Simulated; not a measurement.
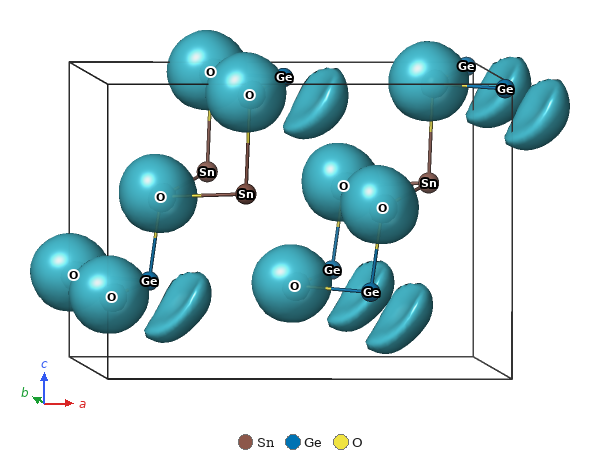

SnGe$_{2}$O$_{3}$. Isosurface of the ELF at 0.65 (cyan), seen slightly off an axis. Core shells and regions of very low density are left out. Sticks mark near contacts.

Space group Cm (the run itself found P1); a cell that goes back to a database of computed crystals (as listed there, or changed since), not necessarily the ambient phase; started from the MnCd2Te3-156 prototype, which need not be the ambient phase; changed on purpose from its base cell (shaken).

Computed with DFT, PBEsol, plane waves, PAW.

Q: Where are the electrons localised?

A: The surface consists of four lobes on Ge, pointing away from the bonds (lone pairs) and six regions wrapped around O (the valence shell of each), counted in one cell of 12 atoms. Regions shared between cells count once. Along the contacts the grid gives the following. Ge–O (1.93 Å): the ELF peaks at about 0.80 in the valence shell of O, 0.6 Å from its nucleus, and is about 0.40 at the midpoint. Sn–O (2.19 Å): the ELF peaks at about 0.80 in the valence shell of O, 0.6 Å from its nucleus, and is about 0.25 at the midpoint; no localised pair shows between them.

The PBEsol relaxation behind this (6 atoms in its input) took 4.6 min on 2 threads of Intel Xeon Platinum 8488C (Sapphire Rapids), with a peak memory of 0.55 GiB. Command: `dft run input.yaml --threads 2 --pin off --max-ram 2211MiB --backend cpu --events-out ev --progress --plain --runs-dir out`. The host was shared, so the time is rough. The program was a development build.
